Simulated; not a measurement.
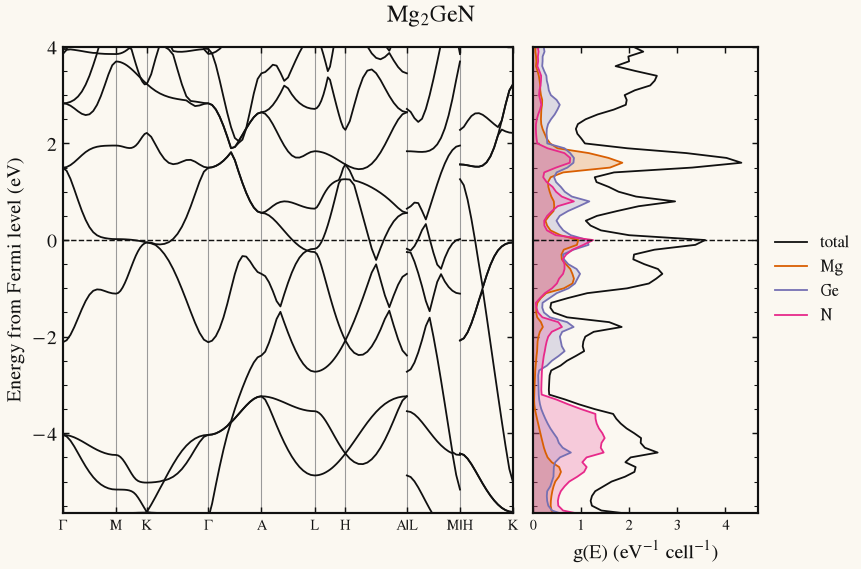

Band structure and density of states. Energies are counted from the Fermi level. The partial curves are projected on Löwdin-orthogonalised atomic shells; they sum to less than the total at higher energies, where shells without a projector contribute.

Which Bravais lattice do the labels of the path belong to?

A hexagonal (primitive) lattice: the path Γ–M–K–Γ–A–L–H–A|L–M|H–K runs through the special points of its Brillouin zone.

The input:

```
crystal:
  lattice:
    - [4.6618974419, 0.0, 0.0]
    - [-2.3309487209, 4.0373216145, 0.0]
    - [0.0, 0.0, 4.0457776479]
  atoms:
    - { symbol: Mg, position: [0.3333333333, 0.6666666667, 0.0] }
    - { symbol: Mg, position: [0.6666666667, 0.3333333333, 0.0] }
    - { symbol: Ge, position: [0.0, 0.0, 0.5] }
    - { symbol: "N", position: [0.0, 0.0, 0.0] }
basis:
  ecutwfc: 420
kpoints:
  mp_grid: { grid: [12, 12, 12] }
  band_path:
    path:
      - [[0.0, 0.0, 0.0], [0.5, 0.0, 0.0], [0.33333333, 0.33333333, 0.0], [0.0, 0.0, 0.0], [0.0, 0.0, 0.5], [0.5, 0.0, 0.5], [0.33333333, 0.33333333, 0.5], [0.0, 0.0, 0.5]]
      - [[0.5, 0.0, 0.5], [0.5, 0.0, 0.0]]
      - [[0.33333333, 0.33333333, 0.5], [0.33333333, 0.33333333, 0.0]]
    npoints: 14
hamiltonian:
  xc: pbe
scf:
  occupations: { method: gaussian, width: 0.1 }
  n_extra_bands: 10
output:
  forces: true
  stress: true
  eigenvalues: true
  populations: true
  dos: { projected: true, de: 0.02, nscf_kmesh: { grid: [15, 15, 15] } }
  bader: true
  write_density: true
  write_potential: true
  elf: true
  volumetric_format: npy
```

Launched with:
```bash
dft run input.yaml --threads 1 --pin off --max-ram 2560MiB --backend cpu --events-out ev --progress --plain --runs-dir out
```

Is there a gap at the Fermi level?

A metal: 1 band crosses the Fermi level along this path.

What is the density of states at the Fermi level?

The density of states at the Fermi level isn't well fixed here: it changes fast, and within 0.3 eV it runs from 1.2 to 3.6 per eV and cell.

Which levels at Γ lie nearest to the Fermi level?

At Γ the nearest levels lie 2.12 eV below and 1.50 eV above the Fermi level.

The structure is an invented one, so it need not be a known or stable phase. The electron count is odd and the run has no spin polarisation, so a magnetic state may lie lower.

Cost: the PBE single point behind this (4 atoms in its input) took 68 s (wall time) on one thread of Intel Xeon at 2.7 GHz, with a peak memory of 0.6 GiB. The host was shared, and the program was a development build.
